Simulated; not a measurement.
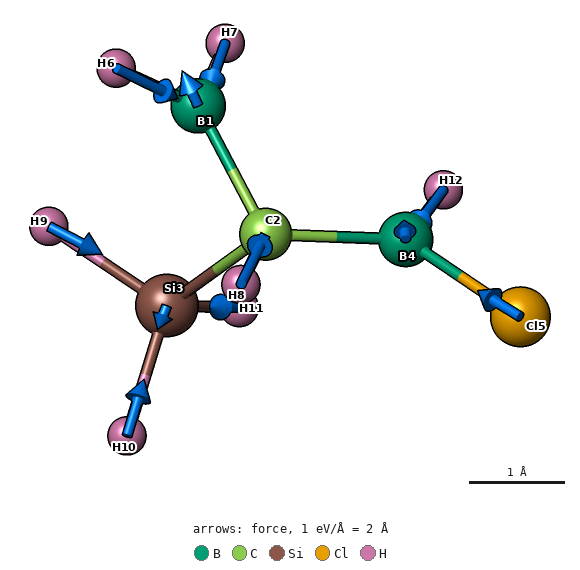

Starting geometry of CH$_{7}$B$_{2}$ClSi with the computed forces as blue arrows. The picture is a ball-and-stick view, seen at a tilt.

The start comes from PBE-D4/def2-SVP.

Level of theory: RKS PBE0-D4/def2-TZVP.

The input:
```yaml
crystal:
  periodic: [false, false, false]
  atoms:
    - {symbol: B, position_ang: [-1.403045, 0.411952, 0.198174]}
    - {symbol: C, position_ang: [0.130500, 0.644241, 0.257156]}
    - {symbol: Si, position_ang: [0.350360, -1.255280, 0.548586]}
    - {symbol: B, position_ang: [0.796661, 0.967419, -1.096989]}
    - {symbol: Cl, position_ang: [2.063737, 2.194347, -1.211516]}
    - {symbol: H, position_ang: [-2.117447, 0.728142, 1.130138]}
    - {symbol: H, position_ang: [-1.897208, -0.126103, -0.778161]}
    - {symbol: H, position_ang: [0.516523, 1.182222, 1.144313]}
    - {symbol: H, position_ang: [-0.936355, -1.813287, 1.115982]}
    - {symbol: H, position_ang: [1.427312, -1.428616, 1.579290]}
    - {symbol: H, position_ang: [0.672291, -1.981416, -0.720711]}
    - {symbol: H, position_ang: [0.473672, 0.421379, -2.132262]}
basis:
  gaussian: {orbitals: def2-TZVP}
hamiltonian: {xc: pbe0, dispersion: d4}
relax: {f_tol: 0.005, max_steps: 150}
```

Command:
```bash
dft run in.yaml --threads 4 --pin off --events-out ev --progress --plain --max-ram 10444MiB
```

What follows when this structure is relaxed?

It isn't relaxed: the largest force vector, on H8, is 0.55 eV/Å. The final displacements follow the starting forces only in part (cosine between the two patterns 0.40). The largest move after the best rigid fit is that of H11, 0.087 Å. By element the largest moves are H 0.087 Å, Cl 0.067 Å, B 0.031 Å, C 0.024 Å, Si 0.020 Å. Near-neighbour distances that change, for instance: B4–H12 1.214 → 1.193 Å, B1–H6 1.216 → 1.195 Å, C2–Si3 1.934 → 1.914 Å, Si3–H10 1.501 → 1.481 Å. Bond angles that change, for instance: B1–C2–Si3 88.3° → 90.5°. The energy falls by 0.042 eV in 9 accepted moves (10 points after the start). The largest force component goes from 0.44 to 0.0032 eV/Å. The line search rejected the trial step at point 2 of the run, counted from 0.

The PBE0-D4/def2-TZVP relaxation behind this (12 atoms in its input) took 48 s of wall time on 4 threads of Arm Neoverse V1. The host was shared, and the program was a development build.
